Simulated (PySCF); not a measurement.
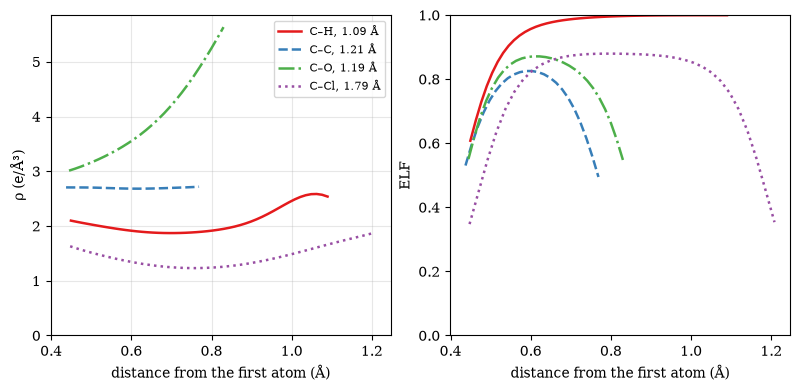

Figure. C$_{4}$H$_{3}$ClO. Electron density and electron localisation function along straight lines between neighbouring atoms. The curves leave out the atomic cores.

Geometry: GFN2-xTB.

Computed with CAM-B3LYP/def2-SVPD, SCF density, gas phase in PySCF 2.14.0.

```xyz
9

C    -1.2924   -0.3161    1.3041
C    -0.2846    0.0029    0.3329
C     0.5639    0.2781   -0.4787
C     1.5564    0.5734   -1.4375
O     2.0317    1.6157   -1.7424
Cl    2.0878   -0.9366   -2.2368
H    -1.6969    0.5955    1.7423
H    -2.0964   -0.8758    0.8271
H    -0.8561   -0.9311    2.0910
```

### Compare the contacts.

C–H (1.09 Å): ρ at the midpoint is about 2 e/Å³; the ELF climbs to about 1 towards the hydrogen, as it does in any bond to H; a covalent bond by its length.
C–C (1.21 Å): ρ is about 2.7 e/Å³ halfway; the ELF peaks at about 0.85 between the atoms (a short, multiple covalent bond).
C–O (1.19 Å): the density is about 3.5 e/Å³ at the midpoint; the ELF peaks at about 0.85 between the atoms: a short, multiple covalent bond.
C–Cl (1.79 Å): ρ is about 1.3 e/Å³ halfway; the ELF peaks at about 0.90 between the atoms: a covalent bond.

Time and hardware: the TDDFT CAM-B3LYP/def2-SVPD run behind this (9 atoms in its input) took 19 s of wall time on one thread of Arm Neoverse V2, with a peak memory of 0.67 GiB. The host was shared with other jobs.
